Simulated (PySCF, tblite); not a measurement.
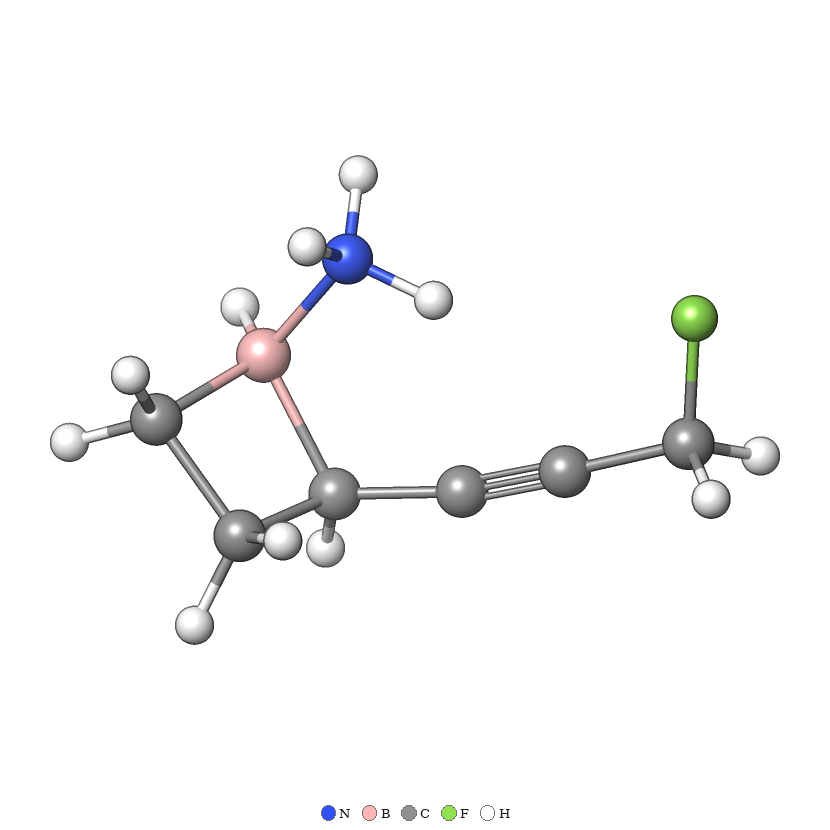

Ball-and-stick drawing of a structure.

The computed structure is the end point of a GFN2-xTB optimisation. A GFN2-xTB frequency run at this geometry shows a minimum.

**Give the formula.**

C₆H₁₁BFN, 20 atoms: 6 carbon, 11 hydrogen, 1 boron, 1 fluorine and 1 nitrogen.

**Count the bonded pairs by element.**

7 C–H, 5 C–C, 3 N–H, 2 C–B, 1 B–N, 1 C–F, 1 B–H.

**Write the SMILES.**

[NH3+][B@@H-]1CC[C@@H]1C#CCF

**Describe its rings.**

Independent rings (smallest set): 1 of 4 members.

The parts below concern this one geometry. Atoms keep their numbers from picture to picture.

**Symmetry**

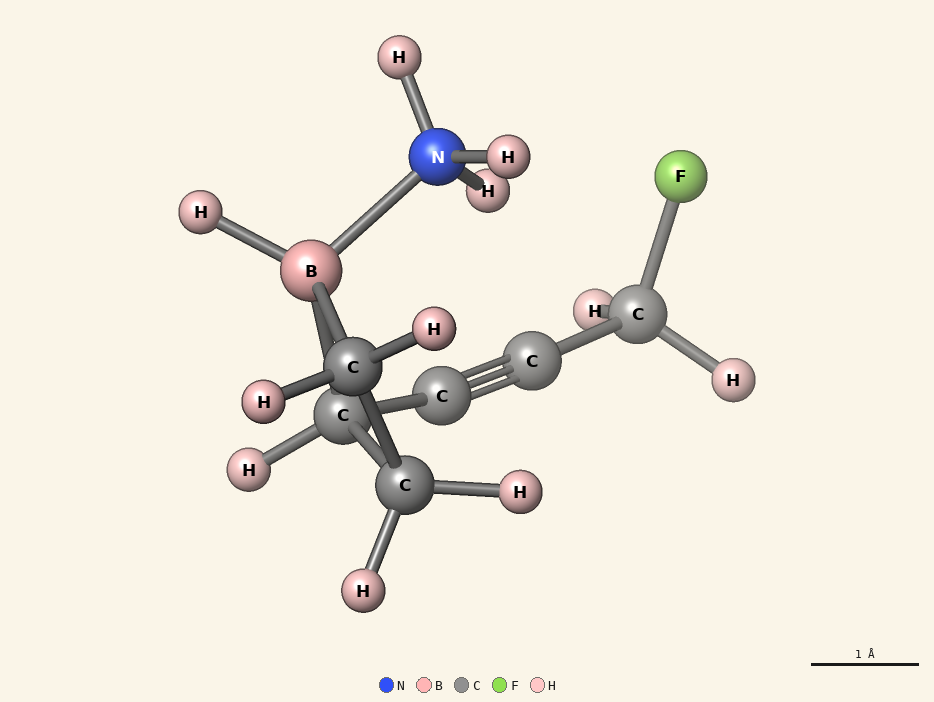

Atoms fade into the background with distance from the viewer. A GFN2-xTB frequency run at this geometry shows a minimum. Masses are those of the most abundant isotopes; constants are for the rigid equilibrium geometry.

**Classify the rotor and give the rotational constants (cm⁻¹).**

An asymmetric top (C1): A = 0.105, B = 0.0282, C = 0.0245 cm⁻¹. Ray's parameter κ is −0.91, close to the prolate limit.

**Charges**

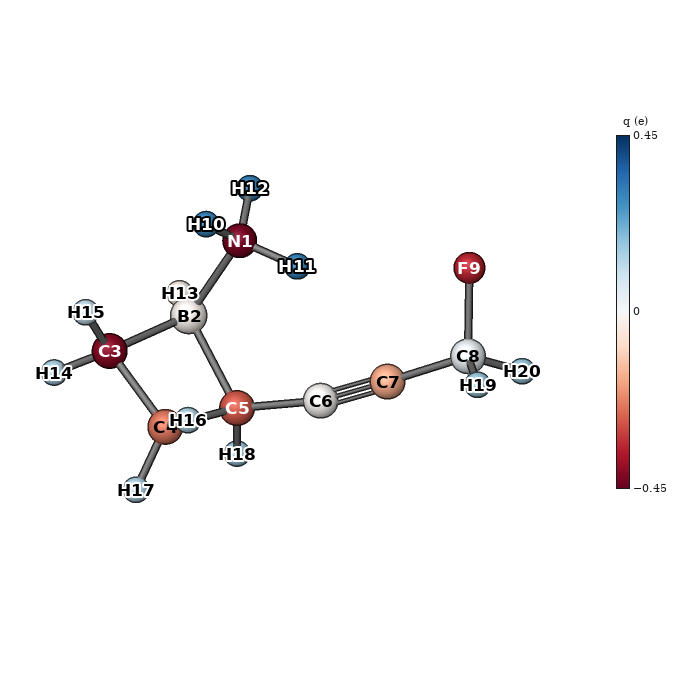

Atoms are coloured by their IAO charges. A GFN2-xTB frequency run at this geometry shows a minimum. Properties computed with PBE0/pcSseg-1, gas phase (PySCF 2.14.0).

**Which atom carries the highest charge (most positive or least negative)?**

H11, H12 (0.30 e).

**And the lowest?**

N1 (−0.43 e).

List the IAO charges.

```json
{"atom": "N1", "value (e)": "−0.43"}
{"atom": "B2", "value (e)": "−0.02"}
{"atom": "C3", "value (e)": "−0.41"}
{"atom": "C4", "value (e)": "−0.24"}
{"atom": "C5", "value (e)": "−0.28"}
{"atom": "C6", "value (e)": "−0.01"}
{"atom": "C7", "value (e)": "−0.17"}
{"atom": "C8", "value (e)": "0.03"}
{"atom": "F9", "value (e)": "−0.34"}
{"atom": "H10", "value (e)": "0.29"}
{"atom": "H11", "value (e)": "0.30"}
{"atom": "H12", "value (e)": "0.30"}
{"atom": "H13", "value (e)": "−0.02"}
{"atom": "H14", "value (e)": "0.14"}
{"atom": "H15", "value (e)": "0.10"}
{"atom": "H16", "value (e)": "0.13"}
{"atom": "H17", "value (e)": "0.13"}
{"atom": "H18", "value (e)": "0.16"}
{"atom": "H19", "value (e)": "0.16"}
{"atom": "H20", "value (e)": "0.17"}
```

**NMR shielding**

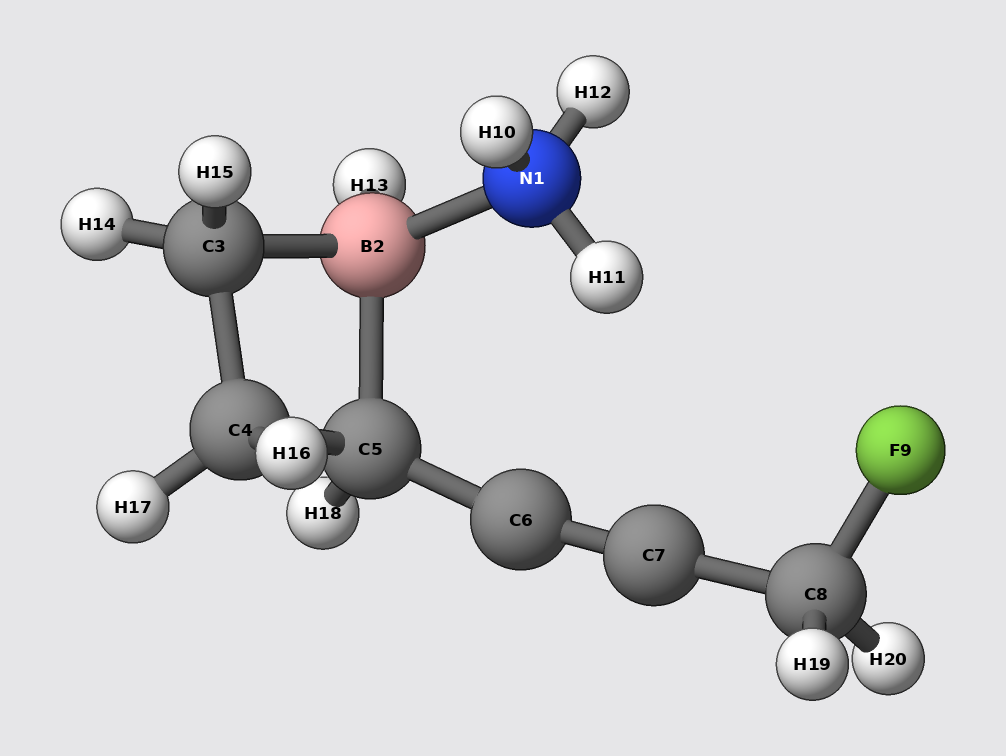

A GFN2-xTB frequency run at this geometry shows a minimum. Method: GIAO PBE0/pcSseg-1 NMR shielding, non-relativistic, gas phase (PySCF 2.14.0). Principal shieldings σ11 ≤ σ22 ≤ σ33, span Ω = σ33 − σ11, skew κ = 3(σiso − σ22)/Ω.

Give the shielding tensors of the B atoms.

```
atom    σ11    σ22    σ33   σiso     Ω      κ
  B2  110.6  120.9  121.3  117.6  10.8  −0.92
```

Shieldings and span in ppm.

**Electronic properties**

A GFN2-xTB frequency run at this geometry shows a minimum. Method: PBE0/pcSseg-1, gas phase (PySCF 2.14.0).

**Estimate the dipole moment.**

2.63 D.

**What is the HOMO–LUMO gap?**

7.30 eV.

**Give the HOMO energy (Kohn–Sham orbital) at this level.**

−6.74 eV.

The geometry is semi-empirical. Around B such bond lengths and angles can be off by a tenth of an ångström or more and by several degrees, and values that hang on the shape move with them.

Wall-clock, with 20 atoms in the input: PBE0/pcSseg-1 NMR shielding in PySCF, 60 s, on one thread of Arm Neoverse V1. The hosts were shared with other jobs, which can slow a run.
